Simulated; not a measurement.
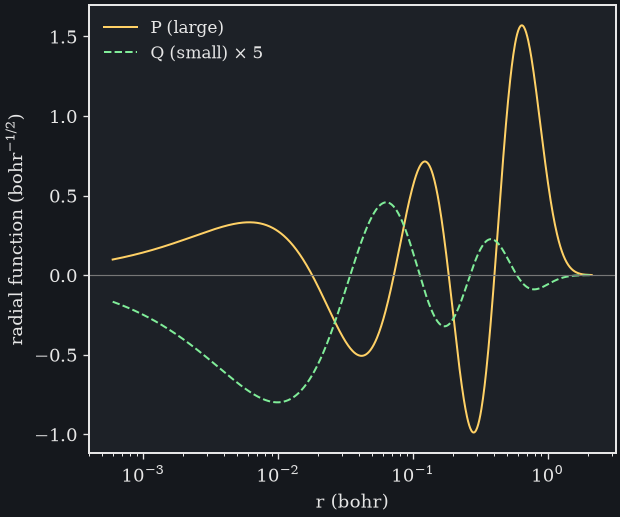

Po³²⁺ (Z = 84, 52 electrons); electrons: [Kr] 4d10 5s2 5p4 (open shells shared over both j by 2j + 1). Computed with the in-house radial solver: Dirac Kohn-Sham, PBE, spin-unpolarised, spherical densities, finite nucleus.

```
Z 84
configuration [Kr] 4d10 5s2 5p4
relativity Dirac
functional pbe,pbe
spin unpolarised
j_filling average
nucleus finite rms 5.5628 fm
c 137.035999084
```

The plot shows the large and small radial components of one occupied spinor.

### Which spinor (n, l, j) is it?

It is 5s1/2. The spinor has κ = −1: the large component has l = 0 and 4 radial nodes (r = 0.0180, 0.0726, 0.185 and 0.404 bohr), the small one has l = 1. The small component carries 0.15 % of the norm; ⟨r⟩ = 0.641 bohr and the eigenvalue is −1068 eV. The nodes of P give n − l − 1 and its extent picks the shell; Q has as many nodes as P for κ < 0 and one more for κ > 0.

Timing: the run behind this took 0.11 s on one thread (processor not recorded).
